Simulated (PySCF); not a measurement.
NMR shielding calculation of C₃H₂₀O₄Si₆

- system: C₃H₂₀O₄Si₆
- method: GIAO CAM-B3LYP/6-31G* NMR shielding, non-relativistic, gas phase (PySCF 2.14.0)

The geometry comes from this level: GFN2-xTB. Figures and captions count atoms from 1; the log counts them from 0 in places.

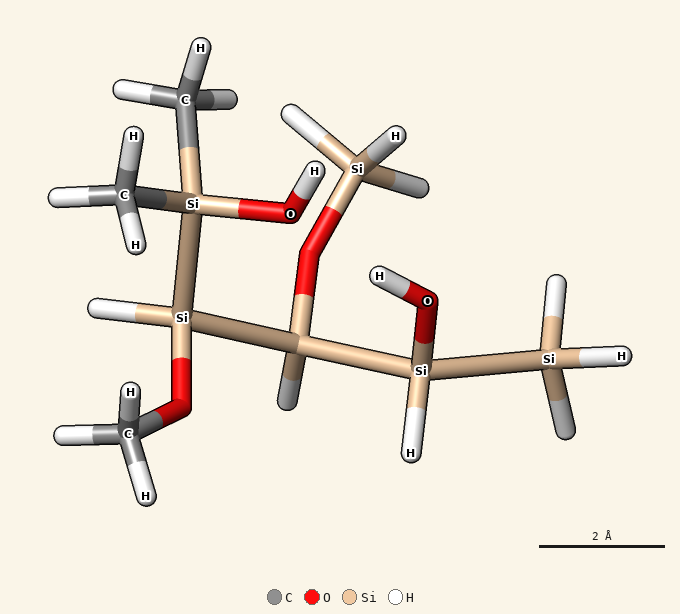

Fig. 1: The input geometry (stick view, seen at a tilt).

### Input file
```
{"job": {"xc": "CAM-B3LYP", "basis": "6-31G*", "kind": "nmr", "pop": true}, "charge": 0, "multiplicity": 1}
C     -0.441536    -2.713748    -2.739950
O      0.199537    -1.586315    -2.238210
Si    -0.475452    -0.193258    -1.703823
Si     1.497934     0.819805    -1.066489
O      0.930799     2.207463    -0.378430
Si     0.692609     3.253851     0.819671
Si     2.751377    -0.296767     0.550128
O      1.717530    -0.770378     1.723345
Si     4.379145     0.801966     1.775903
Si    -2.011548    -0.526822     0.022708
C     -2.882428     1.088447     0.552488
C     -3.379750    -1.871328    -0.118497
O     -1.011189    -0.988217     1.271923
H     -1.009979    -2.465019    -3.639069
H     -1.128319    -3.129139    -1.998512
H      0.314613    -3.459102    -2.988448
H     -1.300089     0.356118    -2.822795
H      2.348326     1.373442    -2.145034
H      0.380309     2.503070     2.037606
H     -0.446317     4.060845     0.381274
H      1.906589     4.049752     0.986872
H      3.284960    -1.536397    -0.073378
H      0.789294    -0.958779     1.540205
H      3.951388     2.129564     2.241574
H      5.590870     1.039894     0.976669
H      4.854197     0.112225     2.983902
H     -3.465523     0.965325     1.462328
H     -2.148117     1.868423     0.736150
H     -3.555725     1.450756    -0.216921
H     -4.053448    -1.861141     0.736075
H     -3.986484    -1.727153    -1.007126
H     -2.949447    -2.868217    -0.178450
H     -1.361066    -1.097341     2.154378
```

The first line tells a small driver script what to run in PySCF; the rest is the geometry in Å.

Run as:
```bash
OMP_NUM_THREADS=1 python <driver script> task.json out
```

### Output
```
coarse grid: 29752 points
cycle   1  E = -2163.9029035147  dE =  1.361e+00  |g| = 1.390e+00  |ddm| = 5.007e+00
cycle   2  E = -2163.6342190859  dE =  2.687e-01  |g| = 1.862e+00  |ddm| = 2.890e+00
cycle   3  E = -2164.2821974775  dE = -6.480e-01  |g| = 1.109e-01  |ddm| = 1.827e+00
cycle   4  E = -2164.2844031024  dE = -2.206e-03  |g| = 6.006e-02  |ddm| = 1.454e-01
cycle   5  E = -2164.2852230089  dE = -8.199e-04  |g| = 1.193e-02  |ddm| = 5.846e-02
cycle   6  E = -2164.2852478592  dE = -2.485e-05  |g| = 4.881e-03  |ddm| = 1.385e-02
cycle   7  E = -2164.2852531063  dE = -5.247e-06  |g| = 6.970e-04  |ddm| = 4.919e-03
final grid: 257456 points
cycle   8  E = -2164.1092756218  dE = -2.509e-05  |g| = 4.428e-03  |ddm| = 1.841e-02
cycle   9  E = -2164.1092770656  dE = -1.444e-06  |g| = 4.010e-03  |ddm| = 7.412e-03
cycle  10  E = -2164.1092808716  dE = -3.806e-06  |g| = 3.938e-04  |ddm| = 3.193e-03
cycle  11  E = -2164.1092808992  dE = -2.756e-08  |g| = 2.295e-04  |ddm| = 6.352e-04
cycle  12  E = -2164.1092809098  dE = -1.066e-08  |g| = 4.520e-05  |ddm| = 2.500e-04
cycle  13  E = -2164.1092809104  dE = -6.075e-10  |g| = 8.922e-06  |ddm| = 7.221e-05
```

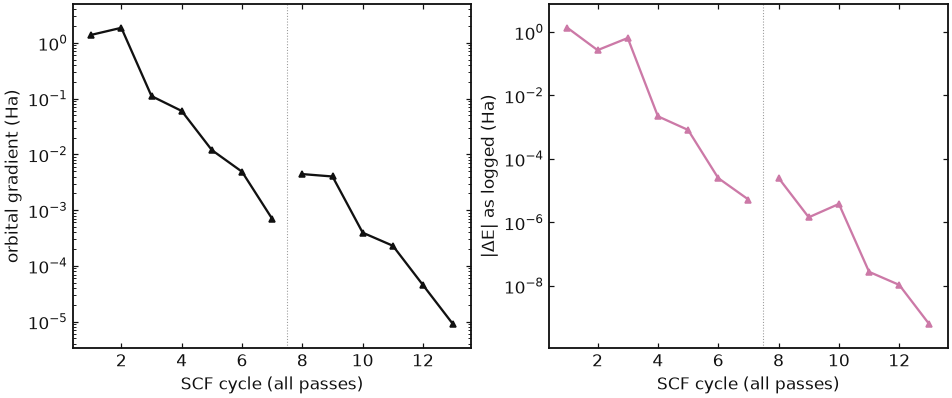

Fig. 2: Convergence of the self-consistent field: orbital gradient and size of the energy change against the SCF cycle. The dotted line marks the change from a coarse to the final integration grid. The first 7 cycles use a coarse grid, the final grid takes over at cycle 8, and the field converges after 13 cycles in all.

```
converged SCF energy = -2164.1092809104

GIAO shielding tensors (ppm)
atom      isotropic    diamagn.    paramagn.     s11        s22        s33       span
  0 C      142.745     242.788    -100.043    116.744    119.598    191.892     75.148
  1 O      359.630     398.640     -39.010    324.380    366.704    387.805     63.425
  2 Si     409.648     885.394    -475.747    333.015    388.228    507.700    174.685
  3 Si     404.605     883.933    -479.328    335.037    396.535    482.243    147.206
  4 O      345.441     400.816     -55.375    256.888    381.983    397.451    140.563
  5 Si     433.346     884.112    -450.766    399.803    407.124    493.111     93.308
  6 Si     411.753     883.948    -472.194    345.564    381.218    508.477    162.913
  7 O      342.029     402.953     -60.924    276.652    348.447    400.990    124.338
  8 Si     500.623     881.318    -380.695    483.940    498.221    519.708     35.768
  9 Si     391.851     884.011    -492.160    365.032    375.603    434.918     69.886
 10 C      190.652     255.376     -64.724    181.817    190.931    199.208     17.391
 11 C      188.117     250.663     -62.546    180.592    184.363    199.395     18.803
 12 O      297.343     399.293    -101.950    278.612    297.265    316.151     37.539
 13 H       29.011      28.471       0.540     25.602     26.151     35.280      9.678
 14 H       28.944      31.136      -2.192     23.883     28.947     34.001     10.119
 15 H       28.669      29.204      -0.535     24.172     26.601     35.234     11.063
 16 H       26.554      32.624      -6.071     23.407     25.907     30.347      6.940
 17 H       26.329      30.973      -4.644     23.141     25.424     30.422      7.281
 18 H       27.024      35.129      -8.105     24.527     26.344     30.202      5.675
 19 H       27.324      31.755      -4.431     23.715     25.768     32.491      8.776
 20 H       27.159      30.795      -3.636     23.384     25.491     32.602      9.218
 21 H       26.347      31.583      -5.236     23.520     25.015     30.506      6.985
 22 H       28.894      35.110      -6.216     15.952     20.371     50.358     34.406
 23 H       28.680      30.958      -2.278     24.872     28.255     32.912      8.040
 24 H       29.010      28.665       0.346     25.836     26.482     34.714      8.878
 25 H       28.578      29.295      -0.716     25.262     26.575     33.897      8.635
 26 H       32.255      32.278      -0.024     28.793     29.843     38.128      9.335
 27 H       32.025      36.604      -4.579     26.561     30.682     38.833     12.272
 28 H       32.407      32.378       0.029     28.840     29.572     38.810      9.971
 29 H       31.923      30.078       1.844     27.875     29.999     37.894     10.019
 30 H       32.105      30.162       1.943     28.524     29.452     38.340      9.816
 31 H       31.990      31.412       0.578     27.881     30.377     37.712      9.831
 32 H       31.568      33.428      -1.860     23.351     28.038     43.314     19.962
```

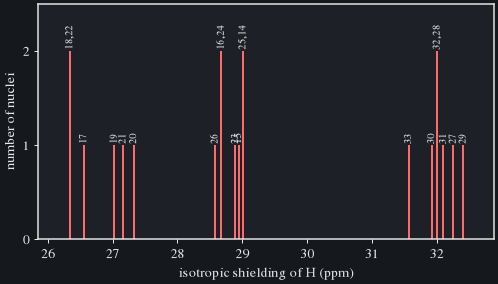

Fig. 3: Isotropic shieldings of the hydrogen nuclei in this fixed geometry, labelled by atom number; shielding grows to the right, so chemical shift grows to the left. The least shielded is H18 (26.3 ppm), the most shielded H29 (32.4 ppm).

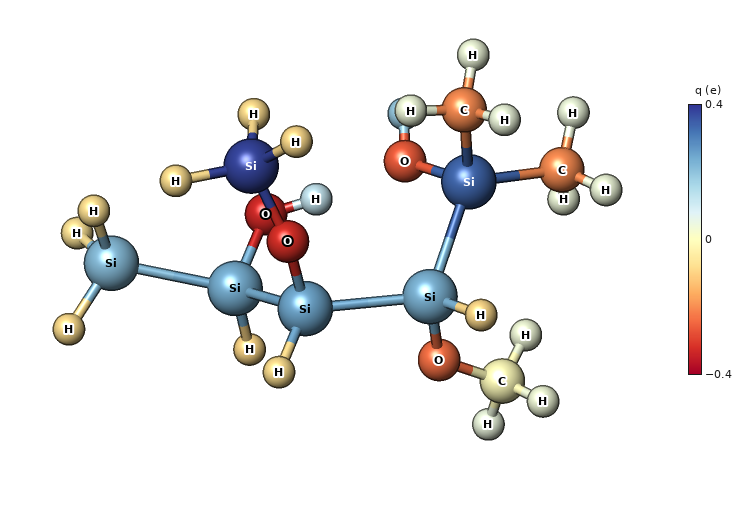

Fig. 4: Hirshfeld charges, as the colour of each atom (ball-and-stick view, seen at an oblique angle). By element: C −0.20 to −0.01, O −0.33 to −0.24, Si +0.21 to +0.38 and H −0.09 to +0.19 e.

### Summary

```json
{"quantity": "outcome", "value": "converged"}
{"quantity": "total energy", "value": "−2164.109281 hartree"}
{"quantity": "HOMO", "value": "−8.00 eV"}
{"quantity": "LUMO", "value": "−0.08 eV"}
{"quantity": "dipole moment", "value": "4.64 D"}
{"quantity": "isotropic shielding, C", "value": "142.7 to 190.7 ppm"}
{"quantity": "isotropic shielding, O", "value": "297.3 to 359.6 ppm"}
{"quantity": "isotropic shielding, Si", "value": "391.9 to 500.6 ppm"}
{"quantity": "isotropic shielding, H", "value": "26.3 to 32.4 ppm"}
{"quantity": "hardware", "value": "1 CPU thread, shared host"}
{"quantity": "wall time", "value": "2.6 min"}
{"quantity": "peak memory", "value": "1.8 GiB"}
```

Hardware used: one thread of Intel Xeon Platinum 8581C. The machine was shared with other jobs.
